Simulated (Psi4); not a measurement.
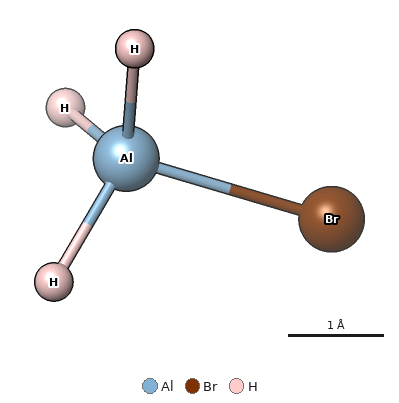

*The input geometry (ball-and-stick view, seen at a tilt). Sticks mark near contacts.*

# Polarizability calculation, with input and output: AlH₃Br (charge −1)

- system: AlH₃Br, charge −1, SMILES [AlH3-][Br]
- method: B3LYP/cc-pVTZ, RKS (Psi4 1.11)

The geometry comes from this level: GFN2-xTB.

## Log
```
Psi4 1.11 release

   => Loading Basis Set <=

    Name: CC-PVTZ
    Role: ORBITAL
    Keyword: BASIS

         ---------------------------------------------------------
                                   SCF
                              RKS Reference
                        1 Threads,   1525 MiB Core
         ---------------------------------------------------------

  ==> Geometry <==

    Molecular point group: c1
    Full point group: C1

    Geometry (in Angstrom), charge = -1, multiplicity = 1:

       Center              X                  Y                   Z               Mass
    ------------   -----------------  -----------------  -----------------  -----------------
         AL           1.025506600963    -0.015807368299    -1.301012278996    26.981538530000
         BR          -0.400973399037     0.006192631701     0.508667721004    78.918337600000
         H            1.047716600963     1.473312631701    -1.896852278996     1.007825032230
         H            0.430086600963    -1.072877368299    -2.350142278996     1.007825032230
         H            2.465746600963    -0.462157368299    -0.753772278996     1.007825032230

  Running in c1 symmetry.

  Rotational constants: A =      2.36713  B =      0.13557  C =      0.13556 [cm^-1]
  Rotational constants: A =  70964.67581  B =   4064.20572  C =   4064.07738 [MHz]
  Nuclear repulsion =  135.491188505675325

  Charge       = -1
  Multiplicity = 1
  Electrons    = 52
  Nalpha       = 26
  Nbeta        = 26

  ==> Algorithm <==

  SCF Algorithm Type is PK.
  DIIS enabled.
  MOM disabled.
  Fractional occupation disabled.
  Guess Type is SAD.
  Energy threshold   = 1.00e-06
  Density threshold  = 1.00e-06
  Integral threshold = 1.00e-12

  ==> Primary Basis <==

  Basis Set: CC-PVTZ
    Blend: CC-PVTZ
    Number of shells: 45
    Number of basis functions: 119
    Number of Cartesian functions: 133
    Spherical Harmonics?: true
    Max angular momentum: 3

  ==> DFT Potential <==

   => LibXC <=

    Version 7.1.2

   => Composite Functional: B3LYP <=

    B3LYP Hyb-GGA Exchange-Correlation Functional

    Deriv               =              1
    GGA                 =           TRUE
    Meta                =          FALSE

    Exchange Hybrid     =           TRUE
    MP2 Hybrid          =          FALSE

   => Exchange Functionals <=

    0.0800   Slater exchange
    0.7200         Becke 88

   => Exact (HF) Exchange <=

    0.2000               HF

   => Correlation Functionals <=

    0.1900   Vosko, Wilk & Nusair (VWN5_RPA)
    0.8100   Lee, Yang & Parr

   => LibXC Density Thresholds  <==

    XC_HYB_GGA_XC_B3LYP:  1.00E-15

   => Molecular Quadrature <=

    Radial Scheme          =       TREUTLER
    Pruning Scheme         =           NONE
    Nuclear Scheme         =       TREUTLER

    Blocking Scheme        =         OCTREE
    BS radius alpha        =              1
    Pruning alpha          =              1
    Radial Points          =             99
    Spherical Points       =            590
    Total Points           =         278142
    Total Blocks           =           2059
    Max Points             =            256
    Max Functions          =            119
    Weights Tolerance      =       1.00E-15

  ==> Integral Setup <==

  Using in-core PK algorithm.
   Calculation information:
      Number of atoms:                   5
      Number of AO shells:              45
      Number of primitives:            203
      Number of atomic orbitals:       133
      Number of basis functions:       119

      Integral cutoff                 1.00e-12
      Number of threads:                 1

  Performing in-core PK
  Using 50986740 doubles for integral storage.
  We computed 525980 shell quartets total.
  Whereas there are 536130 unique shell quartets.

  ==> DiskJK: Disk-Based J/K Matrices <==

    J tasked:                  Yes
    K tasked:                  Yes
    wK tasked:                  No
    Memory [MiB]:             1029
    Schwarz Cutoff:          1E-12

  Cached 12.5% of DFT collocation blocks in 0.100 [GiB].

  Minimum eigenvalue in the overlap matrix is 3.1758628618E-03.
  Reciprocal condition number of the overlap matrix is 6.3308852521E-04.
    Using symmetric orthogonalization.

  ==> Pre-Iterations <==

  SCF Guess: Superposition of Atomic Densities via on-the-fly atomic UHF (no occupation information).

   -------------------------
    Irrep   Nso     Nmo
   -------------------------
     A        119     119
   -------------------------
    Total     119     119
   -------------------------

  ==> Iterations <==

                        Total Energy        Delta E     RMS |[F,P]|

   @RKS iter SAD: -2816.71957582627829   -2.81672e+03   0.00000e+00
   @RKS iter   1: -2818.24338814418070   -1.52381e+00   1.04632e-02 DIIS/ADIIS
   @RKS iter   2: -2818.28519096430455   -4.18028e-02   9.86561e-03 DIIS/ADIIS
   @RKS iter   3: -2818.60719720220595   -3.22006e-01   5.66255e-04 DIIS/ADIIS
   @RKS iter   4: -2818.61000725983058   -2.81006e-03   2.16531e-04 DIIS/ADIIS
   @RKS iter   5: -2818.61037496175504   -3.67702e-04   5.27490e-05 DIIS
   @RKS iter   6: -2818.61039919987252   -2.42381e-05   2.83972e-06 DIIS
   @RKS iter   7: -2818.61039925935393   -5.94814e-08   9.62551e-07 DIIS
  Energy and wave function converged.

  ==> Post-Iterations <==

   Electrons on quadrature grid:
      Ntotal   =   51.9999999010 ; deviation = -9.898e-08

    Orbital Energies [Eh]
    ---------------------

    Doubly Occupied:

       1A   -482.646954     2A    -62.296248     3A    -56.110465
       4A    -56.109576     5A    -56.109576     6A    -55.825691
       7A     -8.485159     8A     -6.308638     9A     -6.305481
      10A     -6.305480    11A     -3.913024    12A     -2.468015
      13A     -2.464461    14A     -2.464457    15A     -2.425079
      16A     -2.424019    17A     -2.424018    18A     -2.421456
      19A     -2.421455    20A     -0.565885    21A     -0.231283
      22A     -0.133440    23A     -0.127047    24A     -0.127013
      25A     -0.083444    26A     -0.083382

    Virtual:

      27A      0.178232    28A      0.222353    29A      0.222448
      30A      0.268131    31A      0.276121    32A      0.320040
      33A      0.320056    34A      0.338150    35A      0.345036
      36A      0.345099    37A      0.382496    38A      0.420837
      39A      0.420911    40A      0.481488    41A      0.481594
      42A      0.531640    43A      0.546286    44A      0.546382
      45A      0.606826    46A      0.644187    47A      0.644292
      48A      0.676258    49A      0.721971    50A      0.722193
      51A      0.796302    52A      0.867361    53A      0.895701
      54A      0.895745    55A      0.926396    56A      0.926609
      57A      0.982417    58A      0.991415    59A      0.991503
      60A      1.060182    61A      1.170040    62A      1.176084
      63A      1.176254    64A      1.284207    65A      1.284543
      66A      1.325278    67A      1.329493    68A      1.329688
      69A      1.375249    70A      1.496056    71A      1.681661
      72A      1.682066    73A      1.682217    74A      1.692871
      75A      1.765618    76A      1.765691    77A      1.803040
      78A      1.803096    79A      1.814538    80A      1.955908
      81A      1.955928    82A      1.994680    83A      1.994794
      84A      2.022859    85A      2.155569    86A      2.155629
      87A      2.287481    88A      2.319953    89A      2.320120
      90A      2.370752    91A      2.900730    92A      2.941949
      93A      2.942538    94A      3.377490    95A      3.406862
      96A      3.430308    97A      3.430321    98A      3.517882
      99A      3.553853   100A      3.554039   101A      3.567093
     102A      3.627221   103A      3.627681   104A      3.690952
     105A      3.706166   106A      3.711378   107A      3.711661
     108A      3.810253   109A      3.952763   110A      3.953053
     111A      4.130321   112A      4.187628   113A      4.187934
     114A      4.205370   115A      4.241721   116A      4.242309
     117A      4.682846   118A      4.683288   119A      4.716172

    Final Occupation by Irrep:
              A
    DOCC [    26 ]
    NA   [    26 ]
    NB   [    26 ]

  @RKS Final Energy: -2818.61039925935393

   => Energetics <=

    Nuclear Repulsion Energy =            135.4911885056753249
    One-Electron Energy =               -4202.6057116640140521
    Two-Electron Energy =                1338.0966872556793987
    DFT Exchange-Correlation Energy =     -89.5925633566946971
    Empirical Dispersion Energy =           0.0000000000000000
    VV10 Nonlocal Energy =                  0.0000000000000000
    Total Energy =                      -2818.6103992593543808

Computation Completed

Properties will be evaluated at   0.000000,   0.000000,   0.000000 [a0]

Properties computed using the B3LYP density matrix

 Multipole Moments:

 ------------------------------------------------------------------------------------
     Multipole            Electronic (a.u.)      Nuclear  (a.u.)        Total (a.u.)
 ------------------------------------------------------------------------------------

 L = 1.  Multiply by 2.5417464519 to convert [e a0] to [Debye]
 Dipole X            :         -7.2887513            6.1247283           -1.1640229
 Dipole Y            :          0.1138573           -0.0953854            0.0184719
 Dipole Z            :          9.2429587           -7.7678255            1.4751332
 Magnitude           :                                                    1.8791776

 ------------------------------------------------------------------------------------

         ---------------------------------------------------------
                       CPSCF Linear Response Solver
         ---------------------------------------------------------

   ==> Requested Responses <==

    Dipole polarizabilities

   ==> Coupled-Perturbed RKS Solver <==

    Maxiter             =         100
    Convergence         =   1.000E-06
    Number of equations =           3
   -----------------------------------------------------
     Iter   Residual RMS      Max RMS  Remain  Time [s]
   -----------------------------------------------------
    Guess      2.601e+00    2.629e+00       3         7
        1      7.988e-01    8.658e-01       3        15
        2      1.973e-01    2.397e-01       3        22
        3      4.725e-02    5.685e-02       3        28
        4      9.610e-03    1.359e-02       3        34
        5      1.368e-03    1.820e-03       3        41
        6      2.413e-04    3.062e-04       3        48
        7      7.516e-05    1.113e-04       3        55
        8      8.056e-06    1.075e-05       3        62
        9      1.876e-06    2.615e-06       2        68
       10      4.179e-07    3.545e-07       0        73
   -----------------------------------------------------

    Solver has converged.

   ==> Response Properties <==

    => Dipole polarizabilities <=

              X          Y          Z
    ----- ---------- ---------- ----------
      X     56.29383   -0.08015   -6.99050
      Y     -0.08015   50.78830    0.10541
      Z     -6.99050    0.10541   59.64535

	total time  =        187 seconds =       3.12 minutes

  Variable Map:
  ----------------------------------------------------------------------------
  "CURRENT ENERGY"              =>   -2818.610399259354
  "CURRENT REFERENCE ENERGY"    =>   -2818.610399259354
  "DD SOLVATION ENERGY"         =>       0.000000000000
  "DFT FUNCTIONAL TOTAL ENERGY" =>   -2818.610399259354
  "DFT TOTAL ENERGY"            =>   -2818.610399259354
  "DFT VV10 ENERGY"             =>       0.000000000000
  "DFT XC ENERGY"               =>     -89.592563356695
  "DIPOLE POLARIZABILITY XX"    =>      56.293828915537
  "DIPOLE POLARIZABILITY XY"    =>      -0.080153867302
  "DIPOLE POLARIZABILITY XZ"    =>      -6.990499312533
  "DIPOLE POLARIZABILITY YX"    =>      -0.080152830626
  "DIPOLE POLARIZABILITY YY"    =>      50.788303182187
  "DIPOLE POLARIZABILITY YZ"    =>       0.105413156592
  "DIPOLE POLARIZABILITY ZX"    =>      -6.990499665468
  "DIPOLE POLARIZABILITY ZY"    =>       0.105414340472
  "DIPOLE POLARIZABILITY ZZ"    =>      59.645349669110
  "GRID ELECTRONS ALPHA"        =>      25.999999950510
  "GRID ELECTRONS BETA"         =>      25.999999950510
  "GRID ELECTRONS TOTAL"        =>      51.999999901020
  "NUCLEAR REPULSION ENERGY"    =>     135.491188505675
  "ONE-ELECTRON ENERGY"         =>   -4202.605711664014
  "PCM POLARIZATION ENERGY"     =>       0.000000000000
  "PE ENERGY"                   =>       0.000000000000
  "SCF ITERATION ENERGY"        =>   -2818.610399259354
  "SCF ITERATIONS"              =>       7.000000000000
  "SCF TOTAL ENERGY"            =>   -2818.610399259354
  "TWO-ELECTRON ENERGY"         =>    1338.096687255679
  "XC GRID RADIAL POINTS"       =>      99.000000000000
  "XC GRID SPHERICAL POINTS"    =>     590.000000000000
  "XC GRID TOTAL POINTS"        =>  278142.000000000000

  Array Variable Map:
  ----------------------------------------------------------------------------
  "B3LYP DIPOLE"                =>      -1.164022945020 ... 1.475133186258 1 by 3
  "SCF DIPOLE"                  =>      -1.164022945020 ... 1.475133186258 1 by 3
  "SCF TOTAL ENERGIES"          =>   -2816.719575826278 ... -2818.610399259354 1 by 8

    Psi4 run time: 0:03:07.25
```

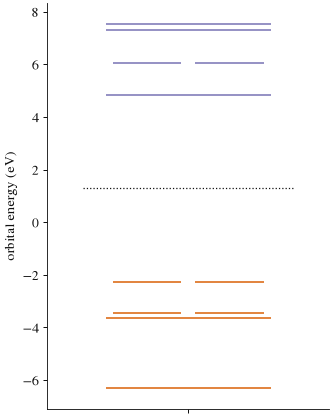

*Orbital energies near the frontier; the dotted line parts filled from empty levels, and levels within 0.02 eV of each other stand side by side.*

Highest filled −2.27 eV, lowest empty 4.85 eV, 7.12 eV apart.

This output came from the following input.

## The input (albrh3.in)
```
memory 1.6 GB

molecule system {
  -1 1
  Al     0.111890    -0.001540    -0.142390
  Br    -1.314590     0.020460     1.667290
  H      0.134100     1.487580    -0.738230
  H     -0.483530    -1.058610    -1.191520
  H      1.552130    -0.447890     0.404850
  symmetry c1
}

set globals {
  basis                cc-pVTZ
  puream               true
  scf_type             pk
  dft_radial_points    99
  dft_spherical_points 590
}

properties("b3lyp", properties=['dipole_polarizabilities'])
print_variables()
```

Launched with:
```bash
psi4 -n 1 albrh3.in albrh3.out
```

## Results in brief

```csv
quantity,value
outcome,converged
total energy,−2818.610399 hartree
basis functions,119
HOMO,−2.27 eV
LUMO,4.85 eV
hardware,"1 thread of Intel Xeon @ 2.90GHz (Ice Lake), 64 GiB of memory available, shared host"
wall time,3.2 min
peak memory,1.5 GiB
```
